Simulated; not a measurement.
# 3-layer Al2O2 (AB) in a perpendicular field

What dipole does a perpendicular field induce in the 3-layer Al2O2 (AB), and does the gap follow? A positive field points along +c.

Method: plane-wave DFT, PBEsol-D3(BJ), built-in PAW.

**1. The starting structure**

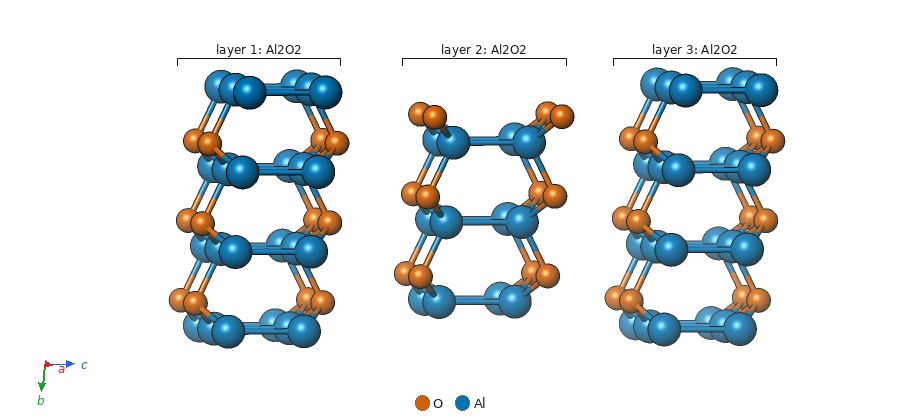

Start, viewed from the side, with the c axis across the page; oxygen orange, aluminium blue. 2×3×1 cells are drawn. Some periodic images of atoms are drawn too.

The cell holds 12 atoms: 6 O and 6 Al. Cell: a = 2.964 Å, b = 2.964 Å, c = 36.013 Å, α = 90.0°, β = 90.0°, γ = 120.0°. Regions: layer 1: Al2O2, 4 atoms (2 O and 2 Al); layer 2: Al2O2, 4 atoms (2 O and 2 Al); layer 3: Al2O2, 4 atoms (2 O and 2 Al). Vacuum lies along c.

**2. Relaxing the slab**

The starting cell is a guess, so the in-plane lattice and the atoms are relaxed first, with the slab cut off from its images along the normal. The program lengthens the vector along the normal by itself, so c and the volume that it reports differ from the typed ones.

The input, input.yaml:

```yaml
crystal:
  lattice:
    - [2.964, 0.0, 0.0]
    - [-1.482, 2.5668992968, 0.0]
    - [0.0, 0.0, 36.013427904]
  atoms:
    - { symbol: O, position: [0.3333333333, 0.6666666667, 0.2499067854] }
    - { symbol: Al, position: [0.0, 0.0, 0.2728307714] }
    - { symbol: Al, position: [0.0, 0.0, 0.3400279293] }
    - { symbol: O, position: [0.3333333333, 0.6666666667, 0.3629519153] }
    - { symbol: O, position: [0.6666666667, 0.3333333333, 0.4434774351] }
    - { symbol: Al, position: [0.3333333333, 0.6666666667, 0.4664014211] }
    - { symbol: Al, position: [0.3333333333, 0.6666666667, 0.5335985789] }
    - { symbol: O, position: [0.6666666667, 0.3333333333, 0.5565225649] }
    - { symbol: O, position: [0.3333333333, 0.6666666667, 0.6370480847] }
    - { symbol: Al, position: [0.0, 0.0, 0.6599720707] }
    - { symbol: Al, position: [0.0, 0.0, 0.7271692286] }
    - { symbol: O, position: [0.3333333333, 0.6666666667, 0.7500932146] }
  periodic: [true, true, false]
kpoints:
  mp_grid: { grid: [12, 12, 1] }
hamiltonian:
  xc: pbesol
  dispersion: d3bj
scf:
  occupations: { method: fermi_dirac, width: 0.05 }
  convergence: { dr2_threshold: 1.0e-09 }
relax:
  f_tol: 0.004
  max_steps: 90
  cell: {}
output:
  write_potential: true
  write_density: true
  volumetric_format: npy
```

Launch:

```sh
$ dft run input.yaml --threads 4 --pin off --max-ram 6144MiB --backend cpu --events-out ev --progress --plain --runs-dir out
```

Numbers of over 12 decimals in the logs are rounded to 6 here.

Output:

```text
Warning: crystal.periodic: the lattice vector that does not repeat stood 0.000° off the slab's normal, 36.013 Å along it as the deck builds it. The run solves the slab on a vector along the normal, 59.827 Å long, with every atom where it was (on the deck's vector they left 18.00 Å outside them, and the widest stretch free of ions among them is 2.90 Å). A fractional position that the run reports is one of the run's ce [...]
Warning: relax.cell: scf.convergence.dr2_threshold = 1e-9 eV is looser than the 1.52914523469e-10 eV advised for a relaxation that steers and ends on the stress (1e-10 eV for each atom of the cell: 12, times the square of relax.cell.stress_2d_tol = 0.05 N/m over 28.0 Å (the atoms' height at the walk's start and 5 Å past either face), 1.785e-2 GPa, over a crystal's default 0.05). What an SCF threshold leaves in a stress goes as its square root, and in the free energy as the threshold itself, and one threshold admits the most on a small cell: [figures from the program's tests cut] Set scf.convergence.dr2_threshold to 1.52914523469e-10 eV or tighter. [rest of the remark cut]
crystal.periodic: the lattice vector that does not repeat stood 0.000° off the slab's normal, 36.013 Å along it as the deck builds it. The run solves the slab on a vector along the normal, 59.827 Å long, with every atom where it was (on the deck's vector they left 18.00 Å outside them, and the widest stretch free of ions among them is 2.90 Å). A fractional position that the run reports is one of the run's cell, which [...]
Engine: dft, aarch64-unknown-linux-gnu
Pseudopotentials: kind: paw
Pseudopotential: O, paw, valence charge 6, recommended cutoff 420 eV (normal), O.paw
Pseudopotential: Al, paw, valence charge 3, recommended cutoff 420 eV (normal), Al.paw
Functional definition: PBEsol
  exchange = pbesol_x
  correlation = pbesol_c
Crystal: 12 atoms, lattice volume = 455.180 Å³
Basis set: ecut = 420 eV, 8719 PW (Γ), exchange–correlation on 40×40×800 points (8 copies of the dense FFT grid, shifted against one another)
Bands: 39, of which v1, the nominal top of the filled ones, is band 27 counted from 1 (26 counted from 0)
Symmetry: 12 space group operations
Space group: P-6m2 (ITA 187), of the structure as read, at distance tolerance 7.7e-5 Å
k-points: 19 of 144 (time reversal used)
Non-local potential: O, projectors of the file, l = 0: 2, l = 1: 2, l = 2: 1
Non-local potential: Al, projectors of the file, l = 0: 2, l = 1: 2, l = 2: 1
PAW form: soft (Blöchl's): semilocal exchange-correlation on the pseudo side does not see the compensation charge
PAW frozen core: O, regenerated for the run's functional, and the local potential with it (the file was generated under x = pbe(κ = 0.804, μ = 0.219515), c = pbe(β = 0.066725))
PAW frozen core: Al, regenerated for the run's functional, and the local potential with it (the file was generated under x = pbe(κ = 0.804, μ = 0.219515), c = pbe(β = 0.066725))
PAW one-centre angular grid: O, 110 points (default); XC on 64 Gauss nodes
PAW one-centre angular grid: Al, 110 points (default); XC on 64 Gauss nodes
Initial density: superposition of atomic densities (neutral atoms: chi_scale 0, normalization atom), corrected by the library's trained network
Initial wavefunctions: pseudopotential atomic-orbital guess
Functional: x = pbesol(κ = 0.804, μ = 0.123457), c = pbesol(β = 0.046)
SCF iter   1: F=—  HF=-6524.523970 eV  |F-HF|=—  |Δ(HF+E_count)|=         —  Δρ=1.00e-2  dr2=4.51e-1  ethr=1.77e-3  ⟨swp⟩=12.8  Hψ=5839  notcnv=0  defer=28
preconditioner: auto → Resta (q_TF=auto, 1.912 Å⁻¹)  ε∞=2.0  [insulator: Δε(μ)=1.412 eV  Ē_g=12.745 eV  σ=0.050 eV  W_gap=1.00  n_scr=36 (ndim 8)  ℏωp=12.8 eV  f_vac=0.645  D(μ)=0.00/eV (n_scr^D=0)  ε∞_Penn≈2.0  vacuum switching on, ρ_ref=1.2e-2 e/Å³]
SCF iter   2: F=—  HF=-6524.461642 eV  |F-HF|=—  |Δ(HF+E_count)|=   6.23e-2  Δρ=5.51e-3  dr2=1.50e-1  ethr=8.34e-4  ⟨swp⟩=3.5  Hψ=1830  notcnv=0  defer=79
SCF iter   3: F=—  HF=-6524.429705 eV  |F-HF|=—  |Δ(HF+E_count)|=   3.19e-2  Δρ=1.02e-3  dr2=4.01e-3  ethr=2.77e-4  ⟨swp⟩=3.0  Hψ=1426  notcnv=0  defer=79
SCF iter   4: F=—  HF=-6524.432044 eV  |F-HF|=—  |Δ(HF+E_count)|=   2.34e-3  Δρ=7.81e-4  dr2=4.83e-3  ethr=7.43e-6  ⟨swp⟩=3.7  Hψ=1977  notcnv=0  defer=83
SCF iter   5: F=—  HF=-6524.431424 eV  |F-HF|=—  |Δ(HF+E_count)|=   6.20e-4  Δρ=1.09e-4  dr2=5.60e-5  ethr=7.43e-6  ⟨swp⟩=3.1  Hψ=1214  notcnv=0  defer=83
SCF iter   6: F=—  HF=-6524.431463 eV  |F-HF|=—  |Δ(HF+E_count)|=   3.89e-5  Δρ=3.67e-5  dr2=4.38e-6  ethr=1.04e-7  ⟨swp⟩=3.6  Hψ=1662  notcnv=0  defer=83
SCF iter   7: F=—  HF=-6524.431423 eV  |F-HF|=—  |Δ(HF+E_count)|=   4.04e-5  Δρ=1.19e-5  dr2=3.98e-7  ethr=8.11e-9  ⟨swp⟩=2.9  Hψ=1496  notcnv=0  defer=83
SCF iter   8: F=—  HF=-6524.431423 eV  |F-HF|=—  |Δ(HF+E_count)|=   4.60e-7  Δρ=3.60e-6  dr2=4.75e-8  ethr=7.38e-10  ⟨swp⟩=2.8  Hψ=1420  notcnv=0  defer=83
SCF iter   9: F=—  HF=-6524.431423 eV  |F-HF|=—  |Δ(HF+E_count)|=   7.08e-8  Δρ=3.01e-6  dr2=4.26e-8  ethr=8.80e-11  ⟨swp⟩=2.9  Hψ=1463  notcnv=0  defer=83
SCF iter  10: F=-6524.431423 eV  HF=-6524.431423 eV  |F-HF|=8.49e-10  |Δ(HF+E_count)|=   7.39e-9  Δρ=4.51e-7  dr2=6.51e-10  ethr=1.85e-12  ⟨swp⟩=10.3  Hψ=6301  notcnv=0
SCF 1 converged in 10 iterations: F = -6524.431423 eV  dr2 = 6.51e-10
  greatest PAW one-centre occupation: 0.863 electrons in one spin orbital (limit 2), on the O atom at site 4 (counted from 0), in its partial waves of l = 0
relax step   1: F+E_penalty+E_count = -6524.43142344 eV  Δ(F+E_penalty+E_count) = +0.000e0 eV  max|allowed force component| = 3.807e0 eV/Å  Δτ_max = 0.0000 Å  P = -23.554 N/m  Ω = 455.180 Å³  fix = [c, alpha, beta]  reactions: c -0.000 N/m  (10 SCF iters, accepted)
Crystal: 12 atoms, lattice volume = 467.499 Å³
Basis set: ecut = 420 eV, 8839 PW (Γ), exchange–correlation on 40×40×800 points (8 copies of the dense FFT grid, shifted against one another)
Initial density: handed on by an earlier stage of this run
Initial wavefunctions: those handed on with the density
iter 1 solved again at ethr=9.63e-4 eV; its pass at ethr=3.10e-3 eV (dr2=5.20e-1 eV) is discarded
SCF iter   1: F=—  HF=-6525.879731 eV  |F-HF|=—  |Δ(HF+E_count)|=         —  Δρ=9.60e-3  dr2=5.20e-1  ethr=9.63e-4  ⟨swp⟩=3.1  Hψ=4839  notcnv=0  defer=2
preconditioner: auto → Resta (q_TF=auto, 1.904 Å⁻¹)  ε∞=1.9  [insulator: Δε(μ)=1.344 eV  Ē_g=13.236 eV  σ=0.050 eV  W_gap=1.00  n_scr=36 (ndim 8)  ℏωp=12.6 eV  f_vac=0.652  D(μ)=0.00/eV (n_scr^D=0)  ε∞_Penn≈1.9  vacuum switching on, ρ_ref=1.3e-2 e/Å³]
[...]
relax step   6: F+E_penalty+E_count = -6526.14103797 eV  Δ(F+E_penalty+E_count) = +2.420e-4 eV  max|allowed force component| = 4.282e-3 eV/Å  Δτ_max = 0.0065 Å  P = -0.026 N/m  Ω = 445.923 Å³  energy of the carried Pulay correction = +1.049e-2 eV  fix = [c, alpha, beta]  reactions: c -0.000 N/m  (8 SCF iters, accepted)
[...]
relax step   7: F+E_penalty+E_count = -6526.14111359 eV  Δ(F+E_penalty+E_count) = -7.562e-5 eV  max|allowed force component| = 8.591e-4 eV/Å  Δτ_max = 0.0099 Å  P = +0.017 N/m  Ω = 445.888 Å³  energy of the carried Pulay correction = +1.053e-2 eV  fix = [c, alpha, beta]  reactions: c +0.000 N/m  (9 SCF iters, accepted)
[...]
relax step   8: F+E_penalty+E_count = -6526.13239017 eV  Δ(F+E_penalty+E_count) = +8.723e-3 eV  max|allowed force component| = 1.369e-3 eV/Å  Δτ_max = 0.0000 Å  P = -0.316 N/m  Ω = 445.888 Å³  fix = [c, alpha, beta]  reactions: c -0.000 N/m  stress off target by 3.16e-1 N/m on what of the cell is left free  SCF on the basis re-selected at this cell (its energy is not comparable with the rows above)  (6 SCF iters)
[...]
relax step   9: F+E_penalty+E_count = -6526.13284684 eV  Δ(F+E_penalty+E_count) = -4.567e-4 eV  max|allowed force component| = 8.458e-4 eV/Å  Δτ_max = 0.0035 Å  P = -0.000 N/m  Ω = 445.520 Å³  energy of the carried Pulay correction = +3.947e-4 eV  fix = [c, alpha, beta]  reactions: c -0.000 N/m  (8 SCF iters, accepted)
iter 1 solved again at ethr=3.16e-7 eV; its pass at ethr=3.10e-3 eV (dr2=1.71e-4 eV) is discarded
SCF iter   1: F=—  HF=-6526.132532 eV  |F-HF|=—  |Δ(HF+E_count)|=         —  Δρ=3.99e-6  dr2=1.65e-8  ethr=3.16e-7  ⟨swp⟩=6.4  Hψ=9452  notcnv=0
eigensolver tolerance schedule: the retry pair's looser diagonalisation over-reported the residual by 10347.50 of it (diagonalisation noise at an unbounded share of the residual, at the tolerance the schedule requests for it); recorded, not acted on — ethr = c·dr2/N_el stays at c = 1.0e-1
preconditioner: auto → Resta (q_TF=auto, 1.919 Å⁻¹)  ε∞=1.9  [insulator: Δε(μ)=0.969 eV  Ē_g=13.800 eV  σ=0.050 eV  W_gap=1.00  n_scr=36 (ndim 8)  ℏωp=12.9 eV  f_vac=0.664  D(μ)=0.00/eV (n_scr^D=0)  ε∞_Penn≈1.9  vacuum switching on, ρ_ref=1.4e-2 e/Å³]
SCF iter   2: F=—  HF=-6526.132452 eV  |F-HF|=—  |Δ(HF+E_count)|=   7.99e-5  Δρ=2.17e-6  dr2=8.54e-9  ethr=3.06e-11  ⟨swp⟩=5.8  Hψ=2681  notcnv=0
SCF iter   3: F=—  HF=-6526.132452 eV  |F-HF|=—  |Δ(HF+E_count)|=  9.95e-10  Δρ=1.17e-6  dr2=1.97e-9  ethr=1.58e-11  ⟨swp⟩=2.6  Hψ=1197  notcnv=0
SCF iter   4: F=-6526.132452 eV  HF=-6526.132452 eV  |F-HF|=8.66e-10  |Δ(HF+E_count)|=   1.46e-9  Δρ=5.38e-7  dr2=6.22e-10  ethr=1.85e-12  ⟨swp⟩=19.9  Hψ=6420  notcnv=0
SCF 10 converged in 4 iterations: F = -6526.132452 eV  dr2 = 6.22e-10
relax step  10: F+E_penalty+E_count = -6526.13245216 eV  Δ(F+E_penalty+E_count) = +3.947e-4 eV  max|allowed force component| = 8.116e-4 eV/Å  Δτ_max = 0.0000 Å  P = -0.006 N/m  Ω = 445.520 Å³  fix = [c, alpha, beta]  reactions: c -0.000 N/m  stress off target by 6.35e-3 N/m on what of the cell is left free  SCF on the basis re-selected at this cell (its energy is not comparable with the rows above)  (4 SCF iters)
basis re-selected at this cell: Δ(F+E_penalty+E_count) = +3.947e-4 eV, ΔP = -0.006 N/m vs the last step (what re-selecting the basis moved, of the pressure what is left beyond the Pulay correction that the steps carried, after the strain that the cell walked since its last selection, with what the two solves' SCF thresholds leave and, on support functions, any second-order correction that the steps lacked; it is no m [...]
WARN: The output density's exchange-correlation potential varies sharply where the density is thin. Do not read a vacuum level from v_tot or v_xc, or from such a field of the output density. On a cell that repeats whose density bears no net charge and no dipole along the vacuum's axis use v_es (v_loc + v_h of the components); under efield.dipole_correction with no amplitude use v_es + v_field, which holds any externa [...]
SCF converged after 4 iterations
Free energy (F): -6526.132452 eV
Harris-Foulkes:  -6526.132452 eV  (|F-HF|=8.66e-10)
Internal energy: -6526.132449 eV  (E = F + TS)
E sigma→0 (E₀):  -6526.132451 eV
Entropy (-TS):   -0.000003 eV (-0.000 meV/atom)
Fermi energy:    -4.315778 eV
--- Per-component energies (eV) ---
  E_band       = -731.499483
  E_kinetic    = 1211.682215
  E_local      = -303095.585910  (includes V_loc(G=0)·N_el)
  E_nonlocal   = 351.113959
  E_hartree    = 150892.141462
  E_xc         = -678.737230
  E_vxc        = -742.584747  (∫ρ·V_xc dr)
  E_paw        = -3646.639589  (= ΣΔE_a)
  E_vpaw       = -240.416618  (= ΣTr[D̂ρ^β])
  E_aug_tail   = 0.014997  (compensation charges beyond the density's cutoff)
  E_ewald      = 148441.381371
  E_disp       = -1.830286  (pairwise vdW)
  E_core_change = 0.326562  (= ΣΔE_core)
  E_smearing   = -0.000003  (= −TS)
  E_closure    = -0.000000  (closes the sum)
  Σ components = -6526.132452   (vs F -6526.132452, Δ=0.00e0)
--- Forces (eV/Å), atoms counted from 1 ---
  atom   1  O      0.00000000     0.00000000    -0.00071169
  atom   2  Al     0.00000000    -0.00000000     0.00081161
  atom   3  Al     0.00000000    -0.00000000    -0.00065718
  atom   4  O      0.00000000     0.00000000     0.00055401
  atom   5  O      0.00000000     0.00000000    -0.00055185
  atom   6  Al     0.00000000    -0.00000000     0.00079023
  atom   7  Al     0.00000000    -0.00000000    -0.00079023
  atom   8  O     -0.00000000     0.00000000     0.00055185
  atom   9  O      0.00000000     0.00000000    -0.00055401
  atom  10  Al     0.00000000    -0.00000000     0.00065718
  atom  11  Al     0.00000000    -0.00000000    -0.00081161
  atom  12  O      0.00000000     0.00000000     0.00071169
  max |Σ_I F_I| component: 7.77e-16 eV/Å
--- 2D stress c σ (N/m, compression-positive) ---
       -0.006351       0.000000       0.000000
        0.000000      -0.006351       0.000000
        0.000000       0.000000       0.000000
  P = ½ c Tr σ = -0.0064 N/m
--- Band table (eV; the first three rows and the last of 19) ---
  k-point 0: bands = [... 23 lower, -9.4888, -7.8351, -7.4242, -6.8697, -3.3835, -3.0896, -2.5401, -0.8693, ... 8 higher]
  k-point 1: bands = [... 23 lower, -9.5351, -7.5967, -7.2644, -6.7766, -3.0263, -2.7663, -2.2495, -0.6563, ... 8 higher]
  k-point 2: bands = [... 23 lower, -9.6590, -7.1722, -6.9601, -6.5922, -2.1918, -2.0076, -1.5801, -0.1666, ... 8 higher]
  k-point 18: bands = [... 23 lower, -9.1177, -4.9389, -4.9379, -4.7799, -3.6001, -3.5985, -3.4553, -0.6893, ... 8 higher]
  the weakly bound empty levels are not read free of the cell's end (no_gap_told)
--- Relaxed structure (8 steps of the walk, 8 accepted, 2 SCFs on fresh bases) ---
  F+E_penalty+E_count = -6526.13245216 eV   max|allowed force component| = 8.116e-4 eV/Å   (the final SCF, on the basis selected at the relaxed cell)
  cell:  # Å, volume = 445.5202 Å³
    - [2.932380, 0, 0.0]
    - [-1.466190, 2.539516, 0.0]
    - [0.0, 0.0, 59.826856]
  atoms:
    - { symbol: O, position: [0.333333, 0.666667, 0.159493] }
    - { symbol: Al, position: [-1.2335811382928905e-17, -3.0839528462168923e-17, 0.170666] }
    - { symbol: Al, position: [-1.233581138292889e-17, -3.0839528462168923e-17, 0.214143] }
    - { symbol: O, position: [0.333333, 0.666667, 0.225221] }
    - { symbol: O, position: [0.666667, 0.333333, 0.268241] }
    - { symbol: Al, position: [0.333333, 0.666667, 0.279269] }
    - { symbol: Al, position: [0.333333, 0.666667, 0.322692] }
    - { symbol: O, position: [0.666667, 0.333333, 0.333720] }
    - { symbol: O, position: [0.333333, 0.666667, 0.376740] }
    - { symbol: Al, position: [-1.2335811382928896e-17, -3.083952846216893e-17, 0.387818] }
    - { symbol: Al, position: [-1.2335811382928908e-17, -3.0839528462168923e-17, 0.431295] }
    - { symbol: O, position: [0.333333, 0.666667, 0.442467] }
```

Run time: 2.9 min. Hardware: 4 threads of Arm Neoverse N1, shared host; peak memory 0.91 GiB.

Step by step:

```tsv
step	energy less that of the first step (eV)	largest force component (eV/Å)	volume (Å³)
1	0.0000	3.8075	455.18
2	-1.2842	0.9032	467.50
3	-1.6791	0.0772	450.11
4	-1.7091	0.0884	444.72
5	-1.7099	0.0200	445.62
6	-1.7096	0.0043	445.92
7	-1.7097	0.0009	445.89
8*	-1.7010	0.0014	445.89
9	-1.7014	0.0008	445.52
10*	-1.7010	0.0008	445.52
```

Relaxation steps marked * repeat the geometry before them on a plane-wave basis chosen anew for their cell, so energy and pressure can jump there.

The run keeps the 12 symmetry operations that it works with, so distortions that break them were not tested.

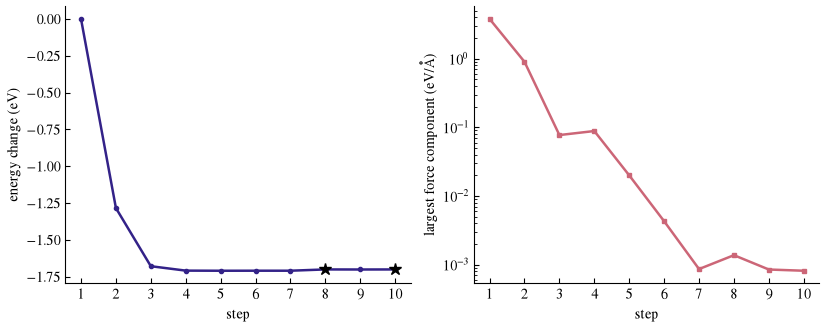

Energy and largest force along the relaxation. Stars mark steps on a basis chosen anew.

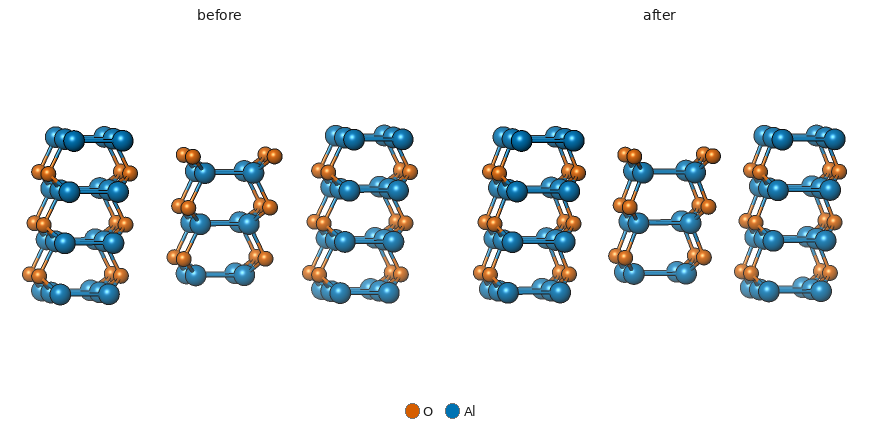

Before and after, at one scale.

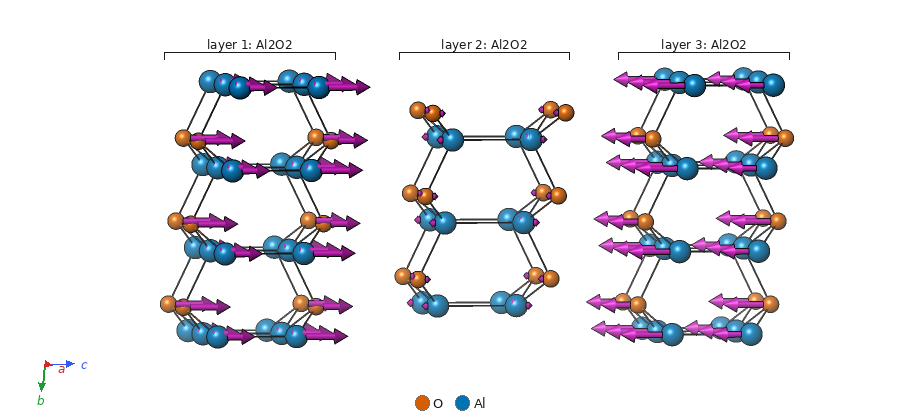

Displacements in the relaxation, exaggerated, measured against the changing cell; the longest in the cell stands for 0.57 Å. 2×3×1 cells are drawn. Some periodic images of atoms are drawn too.

```tsv
cell as run	before	after	change
a (Å)	2.964	2.932	-1.1 %
b (Å)	2.964	2.932	-1.1 %
```

The atoms that moved most (Å, along periodic axes as changes of fractional coordinates times the final cell, across vacuum about the mean position):

```tsv
atom	dx	dy	dz	length
Al3	0.000	0.000	0.566	0.566
Al10	0.000	0.000	-0.566	0.566
O1	0.000	0.000	0.542	0.542
O12	0.000	0.000	-0.542	0.542
O9	0.000	0.000	-0.403	0.403
O4	0.000	0.000	0.403	0.403
Al2	0.000	0.000	0.385	0.385
Al11	0.000	0.000	-0.385	0.385
```

The lattice constant a goes from 2.964 to 2.932 Å.

(Part 1 of 4 ends here.)

[Logs are printed without paths, hosts, clocks, repeated set-up lines and the standing remarks that a program may print on its own settings, such as how far it seeks lower states.]

[Hosts, paths, dates, database ids (printed as entryN), source tags and the programs' standing remarks are cut or masked in the printed files.]

[Maps of the electrostatic potential energy from the program leave out the sawtooth potential of an applied field or a dipole correction, so their vacuum need not be flat; planar profiles and work functions include it.]
